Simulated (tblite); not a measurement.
**Geometry relaxation of C$_{4}$H$_{6}$AlFO$_{3}$**

System: C$_{4}$H$_{6}$AlFO$_{3}$.
Method: GFN2-xTB geometry optimisation, gas phase (tblite 0.8.0).

It belongs to a series of runs on one base structure; here: B replaced by Al.

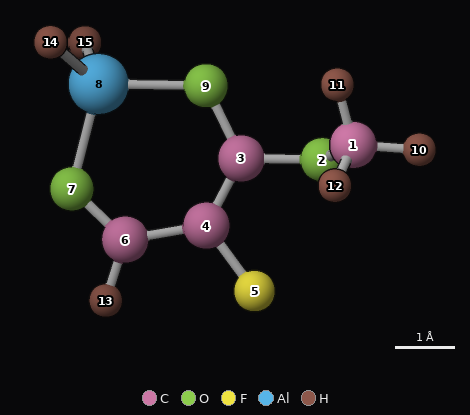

The input geometry (ball-and-stick view, seen at a tilt; atoms are numbered from 1 in the order of the input). Sticks mark near contacts.

Input:
```
{"job": {"kind": "relax", "xc": "GFN2-xTB", "basis": "xTB"}, "charge": 0, "multiplicity": 1}
C     -2.638300     0.420300     0.022300
O     -1.652900    -0.134600     0.809500
C     -0.298700    -0.099900     0.444200
C      0.231100    -1.204000     0.009800
F     -0.602800    -2.310900     0.005600
C      1.574700    -1.418700    -0.424300
O      2.493100    -0.562000    -0.486600
Al     2.121800     1.175600     0.044800
O      0.334600     1.121000     0.548400
H     -3.621000     0.244200     0.566400
H     -2.461700     1.509100    -0.083600
H     -2.734900    -0.008500    -0.987900
H      1.862000    -2.432400    -0.737300
H      2.417900     2.230200    -1.113100
H      2.970700     1.478600     1.359900
```

The first line tells a small driver script what to run in tblite; the rest is the geometry in Å.

Machine: 1 CPU thread, shared host.

Run as:
```bash
OMP_NUM_THREADS=1 python <driver script> task.json out
```

The program's output:
```
step      E/eV     max force
  0    -807.18968    7.802
  1    -807.80996    2.860
  2    -807.96689    1.328
  3    -808.06622    1.325
  4    -808.12505    1.110
  5    -808.18294    0.661
  6    -808.20796    0.557
  7    -808.23783    0.335
  8    -808.24996    0.301
  9    -808.26123    0.220
 10    -808.26931    0.213
 11    -808.27980    0.241
 12    -808.29062    0.251
 13    -808.30294    0.340
 14    -808.31788    0.409
 15    -808.33794    0.559
 16    -808.36212    0.632
 17    -808.38949    0.578
 18    -808.42275    0.507
 19    -808.46152    0.594
 20    -808.50109    0.543
 21    -808.54159    0.441
 22    -808.57654    0.480
 23    -808.60641    0.470
 24    -808.62647    0.616
 25    -808.64541    0.465
 26    -808.66194    0.315
 27    -808.67620    0.250
 28    -808.69059    0.308
 29    -808.70467    0.353
 30    -808.71318    0.257
 31    -808.71858    0.178
 32    -808.72318    0.135
 33    -808.72729    0.171
 34    -808.73106    0.174
 35    -808.73452    0.171
 36    -808.73817    0.161
 37    -808.74204    0.173
 38    -808.74604    0.182
 39    -808.75031    0.177
 40    -808.75510    0.187
 41    -808.75969    0.178
 42    -808.76413    0.173
 43    -808.76834    0.155
 44    -808.77233    0.147
 45    -808.77599    0.136
 46    -808.77903    0.126
 47    -808.78109    0.116
 48    -808.78293    0.108
 49    -808.78458    0.089
 50    -808.78593    0.079
 51    -808.78676    0.073
 52    -808.78770    0.072
 53    -808.78853    0.076
 54    -808.78935    0.060
 55    -808.79012    0.077
 56    -808.79100    0.083
 57    -808.79202    0.093
 58    -808.79297    0.087
 59    -808.79371    0.066
 60    -808.79446    0.080
 61    -808.79547    0.121
 62    -808.79676    0.121
 63    -808.79810    0.100
 64    -808.79931    0.090
 65    -808.80041    0.083
 66    -808.80144    0.091
 67    -808.80232    0.073
 68    -808.80296    0.049
 69    -808.80336    0.042
 70    -808.80364    0.042
 71    -808.80387    0.036
 72    -808.80408    0.033
 73    -808.80422    0.032
 74    -808.80438    0.036
 75    -808.80459    0.039
 76    -808.80478    0.032
 77    -808.80491    0.028
 78    -808.80498    0.022
 79    -808.80504    0.019
 80    -808.80513    0.017
 81    -808.80522    0.023
 82    -808.80531    0.022
 83    -808.80539    0.023
 84    -808.80548    0.023
 85    -808.80560    0.025
 86    -808.80576    0.030
 87    -808.80594    0.032
 88    -808.80611    0.036
 89    -808.80628    0.035
 90    -808.80645    0.034
 91    -808.80663    0.036
 92    -808.80684    0.039
 93    -808.80712    0.047
 94    -808.80747    0.041
 95    -808.80775    0.029
 96    -808.80792    0.033
 97    -808.80805    0.035
 98    -808.80822    0.039
 99    -808.80849    0.042
100    -808.80896    0.053
101    -808.80944    0.047
102    -808.80975    0.051
103    -808.81020    0.064
104    -808.81058    0.065
105    -808.81098    0.047
106    -808.81131    0.027
107    -808.81147    0.030
108    -808.81159    0.031
109    -808.81189    0.036
110    -808.81233    0.039
111    -808.81291    0.041
112    -808.81340    0.061
113    -808.81371    0.041
114    -808.81397    0.044
115    -808.81430    0.054
116    -808.81479    0.061
117    -808.81542    0.052
118    -808.81631    0.059
119    -808.81741    0.062
120    -808.81813    0.134
121    -808.81820    0.201
122    -808.81951    0.145
123    -808.81938    0.161
124    -808.82102    0.067
125    -808.82158    0.051
126    -808.82205    0.065
127    -808.82265    0.058
128    -808.82319    0.048
129    -808.82350    0.045
130    -808.82379    0.040
131    -808.82397    0.033
132    -808.82413    0.031
133    -808.82441    0.032
134    -808.82463    0.029
135    -808.82490    0.031
136    -808.82502    0.027
137    -808.82507    0.014
138    -808.82510    0.009
```

Trajectory as extended XYZ (Å, eV, eV/Å), 7 of the 139 frames kept, from step=0 to step=138:
```
15
Properties=species:S:1:pos:R:3:forces:R:3 step=0 energy=-807.18968
C    -2.6383    0.4203    0.0223   -1.5410   1.2540  -0.2350
O    -1.6529   -0.1346    0.8095    2.4680  -1.0220   0.3960
C    -0.2987   -0.0999    0.4442   -2.6890   7.1090   1.7620
C     0.2311   -1.2040    0.0098    2.1970  -4.4730  -1.3580
F    -0.6028   -2.3109    0.0056    0.8120   0.5460  -0.2200
C     1.5747   -1.4187   -0.4243   -0.2450  -0.2670   0.1950
O     2.4931   -0.5620   -0.4866   -1.0480   0.3520   0.2720
Al    2.1218    1.1756    0.0448    0.5810   1.8650   0.6040
O     0.3346    1.1210    0.5484   -0.7520  -3.9320  -0.9100
H    -3.6210    0.2442    0.5664    1.1880   0.2290  -0.5220
H    -2.4617    1.5091   -0.0836   -0.2790  -0.2520  -0.0200
H    -2.7349   -0.0085   -0.9879    0.2510  -0.1600   0.2700
H     1.8620   -2.4324   -0.7373   -0.3120  -0.0910  -0.0060
H     2.4179    2.2302   -1.1131   -0.3470  -0.6720   0.0670
H     2.9707    1.4786    1.3599   -0.2820  -0.4860  -0.2920
15
Properties=species:S:1:pos:R:3:forces:R:3 step=23 energy=-808.60641
C    -2.5283    0.6535    0.0719   -0.1090   0.1030  -0.1250
O    -1.6723   -0.4291    0.4242    0.1120   0.2930   0.0330
C    -0.3773   -0.2730    0.2553    0.3010  -0.3180   0.1720
C     0.3705   -1.4864    0.1478    0.0420  -0.0250  -0.2100
F    -0.2842   -2.6715    0.2148   -0.1970   0.1100  -0.0250
C     1.6482   -1.4977   -0.3448    0.1460   0.0540   0.0110
O     2.4004   -0.4621   -0.3800   -0.1780   0.3400  -0.0930
Al    2.0058    1.2580    0.0367   -0.2310  -0.2090  -0.0700
O     0.1789    0.8524    0.1126   -0.0460  -0.2640   0.1140
H    -3.4276    0.6330    0.6805    0.0520  -0.2520   0.2190
H    -2.0510    1.6313    0.1919    0.1100  -0.2210  -0.1280
H    -2.8110    0.4575   -0.9636   -0.0680   0.3510  -0.1170
H     2.0445   -2.4236   -0.7811   -0.0120   0.0010   0.2730
H     2.0254    2.2113   -1.1649    0.0990   0.0030  -0.0280
H     2.4737    1.5544    1.4767   -0.0200   0.0360  -0.0290
15
Properties=species:S:1:pos:R:3:forces:R:3 step=46 energy=-808.77903
C    -2.5250    0.7053    0.1167    0.0220   0.0050  -0.0050
O    -1.7103   -0.4652    0.1182   -0.0550  -0.0690  -0.0170
C    -0.4041   -0.3460    0.0818   -0.0580   0.0320   0.0290
C     0.3579   -1.5460   -0.0195   -0.0260  -0.0050  -0.0180
F    -0.2922   -2.7302    0.0440   -0.0540  -0.0320  -0.0050
C     1.7054   -1.5261   -0.2438    0.0040   0.0710   0.0350
O     2.3814   -0.4426   -0.3647    0.0420   0.0330   0.0850
Al    1.9378    1.2612   -0.0191   -0.0170   0.0560  -0.0020
O     0.1615    0.7780    0.1254    0.0380   0.0730  -0.0480
H    -3.3297    0.5558    0.8368    0.1140  -0.0460   0.0290
H    -1.9324    1.5852    0.3638   -0.0080   0.0330   0.0670
H    -2.9580    0.8254   -0.8769    0.0240  -0.0240  -0.0600
H     2.2425   -2.4731   -0.3290   -0.0100  -0.0530  -0.0500
H     1.9595    2.1772   -1.2630    0.0150  -0.0680   0.0520
H     2.4013    1.6491    1.4074   -0.0300  -0.0060  -0.0920
15
Properties=species:S:1:pos:R:3:forces:R:3 step=69 energy=-808.80336
C    -2.5180    0.7003    0.1684   -0.0160   0.0000   0.0190
O    -1.7094   -0.4655    0.0517   -0.0190  -0.0160   0.0180
C    -0.4057   -0.3382    0.0068   -0.0060   0.0070  -0.0020
C     0.3482   -1.5422   -0.0986    0.0310   0.0020  -0.0280
F    -0.3288   -2.7139   -0.1332    0.0160   0.0010   0.0000
C     1.7122   -1.5363   -0.1861   -0.0240   0.0020   0.0120
O     2.4112   -0.4602   -0.1647   -0.0240  -0.0160   0.0160
Al    1.9384    1.2656   -0.0248   -0.0130   0.0210  -0.0170
O     0.1557    0.7881    0.0557    0.0410  -0.0030   0.0030
H    -3.3019    0.4658    0.8860   -0.0300  -0.0120   0.0030
H    -1.9277    1.5497    0.5115    0.0160   0.0220  -0.0070
H    -2.9618    0.9221   -0.8033    0.0250   0.0010  -0.0050
H     2.2372   -2.4921   -0.2798    0.0030   0.0320   0.0040
H     2.0723    2.0052   -1.3683    0.0110  -0.0050  -0.0130
H     2.2736    1.8597    1.3566   -0.0110  -0.0380  -0.0030
15
Properties=species:S:1:pos:R:3:forces:R:3 step=92 energy=-808.80684
C    -2.5068    0.7023    0.1981   -0.0150   0.0070   0.0010
O    -1.7137   -0.4754    0.0964    0.0220   0.0170  -0.0070
C    -0.4135   -0.3463   -0.0148    0.0160  -0.0010  -0.0360
C     0.3465   -1.5452   -0.1230   -0.0080  -0.0090   0.0210
F    -0.3194   -2.7224   -0.1521   -0.0200  -0.0280   0.0150
C     1.7117   -1.5332   -0.1779    0.0060   0.0030   0.0050
O     2.4033   -0.4542   -0.1488    0.0260   0.0120  -0.0010
Al    1.9214    1.2714   -0.0514    0.0020   0.0040   0.0060
O     0.1425    0.7844   -0.0189    0.0120   0.0050   0.0230
H    -3.3376    0.4581    0.8563   -0.0180  -0.0040  -0.0010
H    -1.9222    1.5312    0.6002   -0.0110  -0.0130   0.0130
H    -2.8811    0.9662   -0.7925    0.0000   0.0100  -0.0040
H     2.2454   -2.4861   -0.2428   -0.0030   0.0120  -0.0130
H     2.1192    1.9927   -1.3965    0.0020  -0.0030   0.0060
H     2.1999    1.8646    1.3457   -0.0100  -0.0150  -0.0280
15
Properties=species:S:1:pos:R:3:forces:R:3 step=115 energy=-808.81430
C    -2.5014    0.7000    0.2233   -0.0140   0.0290   0.0020
O    -1.7153   -0.4809    0.1126    0.0050   0.0060   0.0100
C    -0.4182   -0.3484   -0.0319    0.0010   0.0030   0.0140
C     0.3479   -1.5454   -0.0982    0.0170  -0.0260   0.0070
F    -0.3095   -2.7276   -0.0466   -0.0020   0.0020  -0.0250
C     1.7122   -1.5268   -0.1818    0.0000   0.0040   0.0130
O     2.3978   -0.4441   -0.2031   -0.0090  -0.0180   0.0080
Al    1.9061    1.2756   -0.1007    0.0020   0.0010  -0.0230
O     0.1245    0.7874   -0.0940    0.0070  -0.0040   0.0220
H    -3.4449    0.3871    0.6677    0.0360   0.0240  -0.0320
H    -1.9988    1.4388    0.8529   -0.0330  -0.0320  -0.0250
H    -2.6724    1.1290   -0.7675    0.0160  -0.0090   0.0420
H     2.2518   -2.4768   -0.2238   -0.0010  -0.0130  -0.0020
H     2.1625    1.9861   -1.4382   -0.0210   0.0220  -0.0030
H     2.1533    1.8540    1.3074   -0.0040   0.0120  -0.0070
15
Properties=species:S:1:pos:R:3:forces:R:3 step=138 energy=-808.82510
C    -2.4852    0.7054    0.2223    0.0010  -0.0060  -0.0010
O    -1.7197   -0.4913    0.1382    0.0030  -0.0030   0.0020
C    -0.4181   -0.3645    0.0285    0.0010   0.0020   0.0010
C     0.3511   -1.5583   -0.0569   -0.0030   0.0000  -0.0050
F    -0.3012   -2.7434   -0.0219   -0.0010  -0.0020   0.0010
C     1.7129   -1.5307   -0.1737    0.0010   0.0020   0.0090
O     2.3908   -0.4436   -0.2125    0.0000   0.0020  -0.0040
Al    1.8888    1.2787   -0.1414   -0.0030   0.0010  -0.0010
O     0.1226    0.7732    0.0008    0.0020   0.0030   0.0000
H    -3.5204    0.3874    0.3135    0.0000   0.0000  -0.0020
H    -2.1827    1.2902    1.0932    0.0010   0.0020   0.0010
H    -2.3440    1.3097   -0.6761   -0.0030   0.0050   0.0010
H     2.2560   -2.4780   -0.2355    0.0000  -0.0010  -0.0030
H     2.0056    1.9601   -1.5172    0.0010  -0.0030   0.0020
H     2.2392    1.9131    1.2170    0.0000  -0.0010  -0.0010
```

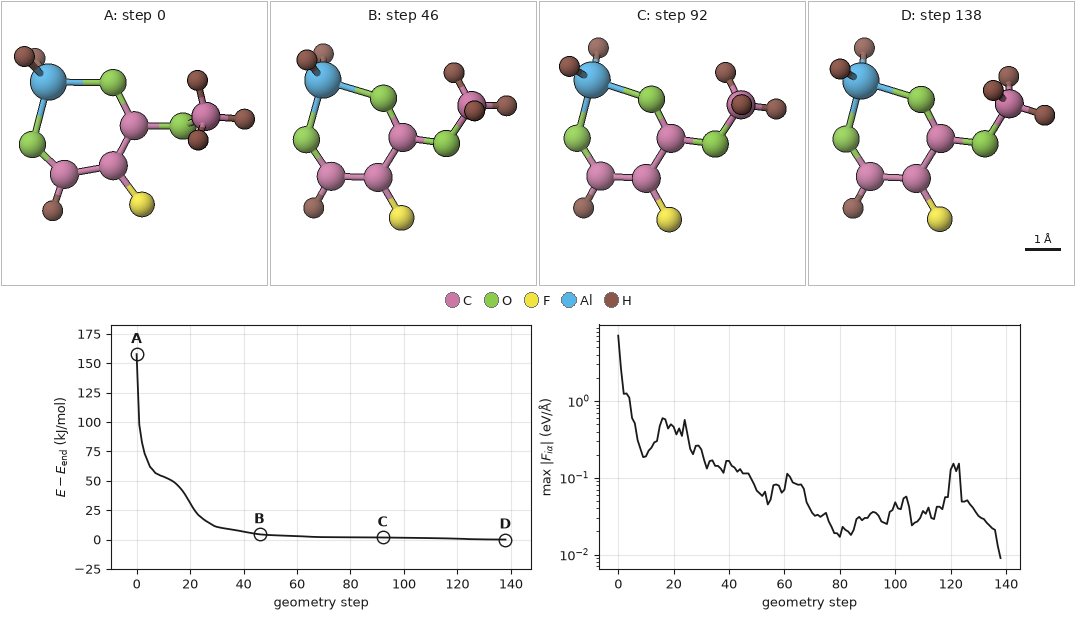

Frames of the relaxation (ball-and-stick view, seen at a tilt) above the curves, on which the letters mark them (steps are counted from 0).

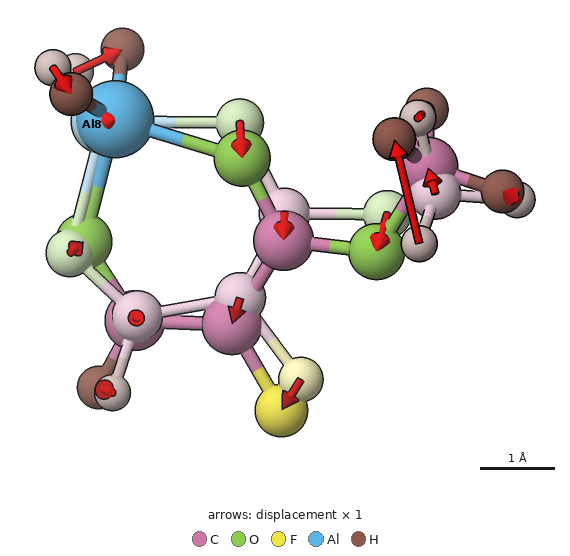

Start (faint) and end (solid) with the displacements as red arrows, at true length (ball-and-stick view, seen at a tilt). The two geometries are laid on each other by the best rigid fit. The energy falls by 157.8 kJ/mol in 138 geometry steps. The largest force component goes from 7.1 to 0.009 eV/Å. The atom that moves furthest after the best rigid fit is H12 (1.47 Å). Largest moves by element: H 1.47 Å, O 0.78 Å, C 0.52 Å, F 0.51 Å, Al 0.26 Å. Among the contacts that change: C3–C4 1.299 → 1.423 Å, C3–O9 1.379 → 1.260 Å, O2–C3 1.403 → 1.312 Å, C4–C6 1.428 → 1.367 Å. Among the angles that change: C3–O9–Al8 116.6° → 131.4°, H14–Al8–H15 112.0° → 126.1°, O7–Al8–O9 104.0° → 90.5°. (Atoms are counted from 1 in the order of the input.)

Key numbers:

```json
{"quantity": "outcome", "value": "converged"}
{"quantity": "total energy", "value": "−808.8251 eV"}
{"quantity": "wall time", "value": "0.78 s"}
{"quantity": "peak memory", "value": "0.18 GiB"}
```

Hardware: one thread of Arm Neoverse V2. The machine was shared with other jobs.
